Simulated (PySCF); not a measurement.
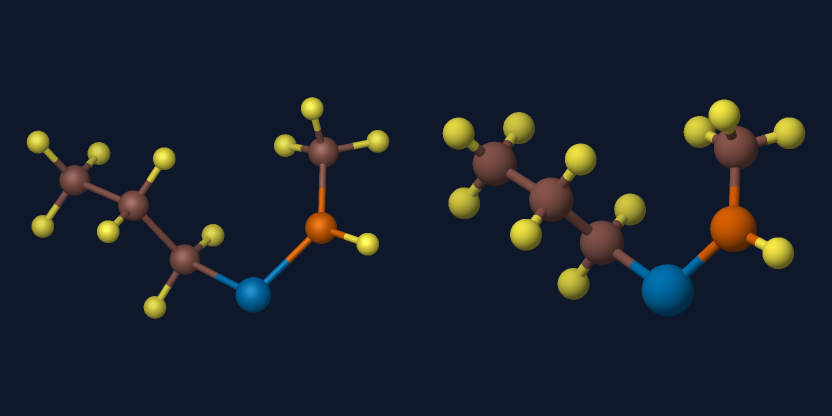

Both panels show the same species. Colours: carbon brown, boron orange, sulfur blue, hydrogen yellow.

The geometry was computed by an optimisation with GFN2-xTB. No frequency run is at hand to confirm it as a minimum.

Which formula does it have?

C4H11BS, 17 atoms: 4 carbon, 11 hydrogen, 1 boron and 1 sulfur.

Count the bonded pairs by element.

10 C–H, 2 C–C, 1 C–B, 1 B–S, 1 C–S, 1 B–H.

Write the SMILES.

CBSCCC

Name some functional groups or characteristic bonds that it holds.

Among them: B–H bond.

Which point group does it belong to?

C1.

More results for the same structure follow; atom numbers are the same in all pictures, views and colours differ.

**Shape**

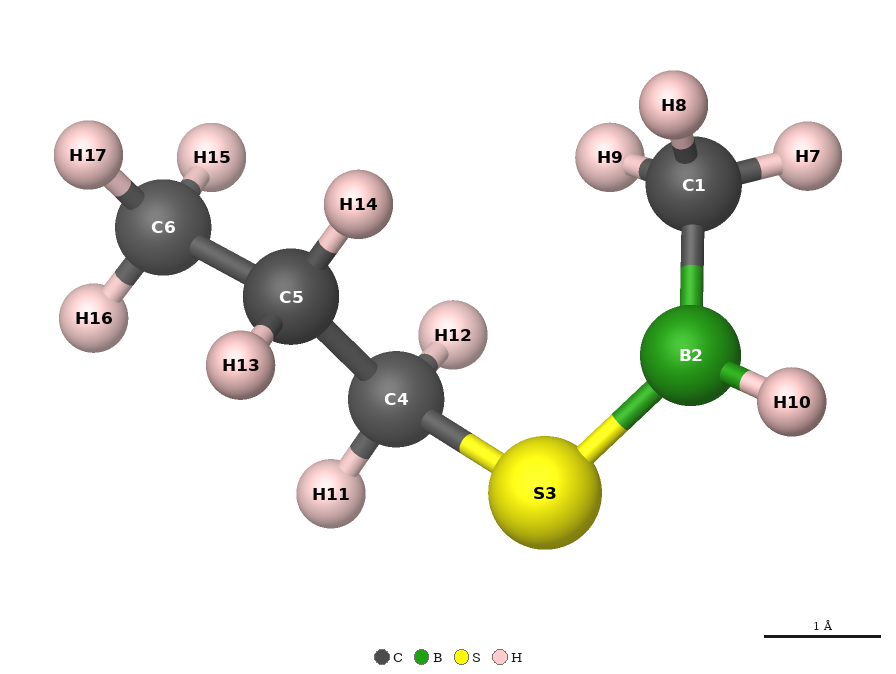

The atoms are numbered. No frequency run is at hand to confirm it as a minimum.

How are the neighbours of atom 2 arranged?

B2 has 3 neighbours (C1 at 1.58, S3 at 1.76, H10 at 1.17 Å); the arrangement is trigonal planar.

Describe the coordination of atom 1.

C1 has 4 neighbours (B2 at 1.58, H7 at 1.09, H8 at 1.09, H9 at 1.09 Å); the arrangement is tetrahedral.

Describe the coordination of atom 4.

C4 has 4 neighbours (S3 at 1.84, C5 at 1.52, H11 at 1.09, H12 at 1.09 Å); the arrangement is tetrahedral.

How are the neighbours of atom 3 arranged?

S3 has 2 neighbours (B2 at 1.76, C4 at 1.84 Å); the arrangement is bent.

What is the dihedral angle S3–C4–C5–C6?

177° in size, that is anti.

**Dipole moment**

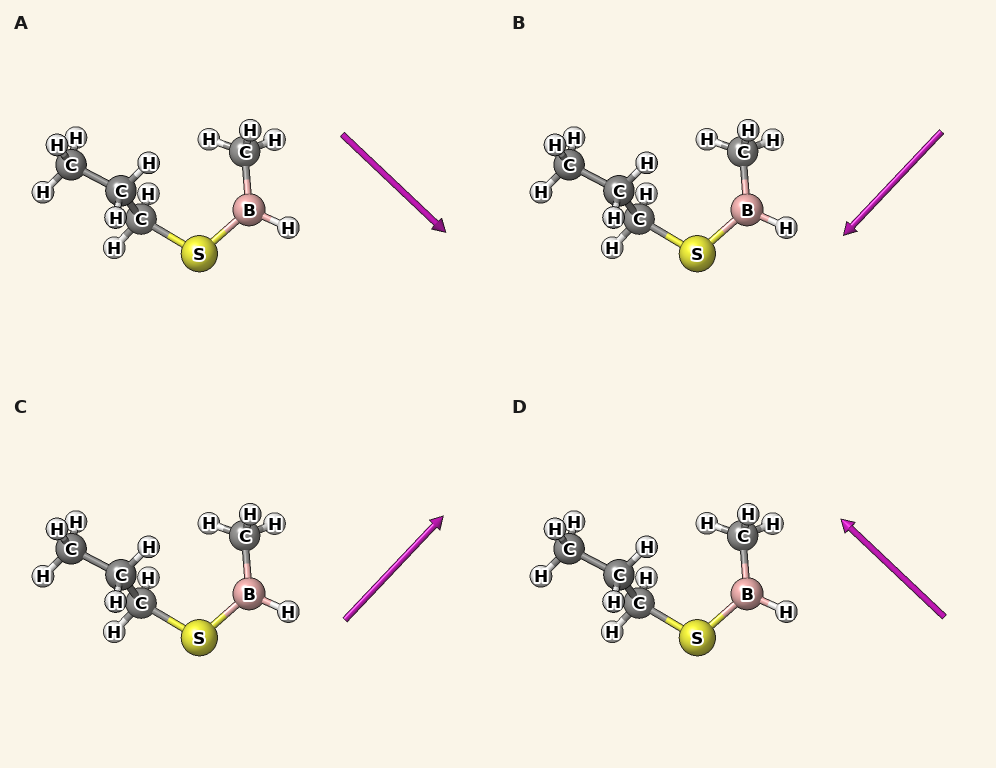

The same molecule four times, each with an arrow. No frequency run is at hand to confirm it as a minimum. Method: B3LYP/pcJ-1, gas phase (PySCF 2.14.0).

Which arrow points along the dipole moment, from the negative to the positive end?

D. The dipole moment is 2.02 D.

**Spin–spin coupling**

No frequency run is at hand to confirm it as a minimum. Method: B3LYP/pcJ-1 indirect spin-spin coupling, non-relativistic, gas phase (PySCF 2.14.0). Isotopes: 11B, 13C, 1H, 33S.

Give the spin–spin coupling constants of these pairs, with the number of bonds between them: C1/B2, B2/H10, B2/S3, B2/C4, B2/H8, B2/H7, B2/H11, B2/H12, B2/C5.

```
   pair  bonds apart  J (Hz)
 C1, B2            1    55.5
B2, H10            1   141.9
 B2, S3            1    −8.7
 B2, C4            2    −1.7
 B2, H8            2    −4.5
 B2, H7            2    −4.6
B2, H11            3     6.0
B2, H12            3     3.3
 B2, C5            3     0.6
```

**Quadrupole coupling**

No frequency run is at hand to confirm it as a minimum. Electric field gradients from the ground-state density, B3LYP/pcJ-1 (PySCF 2.14.0), non-relativistic apart from any core potentials.

Give the largest field-gradient component, the quadrupole coupling constant and the asymmetry for 11B at B2 (Q = 40.59 mb), 33S at S3 (Q = −67.81 mb), 2H at H7 (Q = 2.86 mb), 2H at H8 (Q = 2.86 mb).

```json
{"atom": "B2", "V_zz (a.u.)": "0.447", "e²qQ/h (MHz)": "4.27", "η": "0.36"}
{"atom": "S3", "V_zz (a.u.)": "1.874", "e²qQ/h (MHz)": "−29.9", "η": "0.11"}
{"atom": "H7", "V_zz (a.u.)": "0.307", "e²qQ/h (MHz)": "0.207", "η": "0.01"}
{"atom": "H8", "V_zz (a.u.)": "0.307", "e²qQ/h (MHz)": "0.206", "η": "0.01"}
```

The geometry is semi-empirical. Around B such bond lengths and angles can be off by a tenth of an ångström or more and by several degrees, and values that hang on the shape move with them.

Cost: the B3LYP/pcJ-1 indirect spin-spin coupling run behind this (17 atoms in its input) needed 1.7 min on one thread of AMD EPYC, with a peak memory of 1.1 GiB. The host was shared with other jobs.
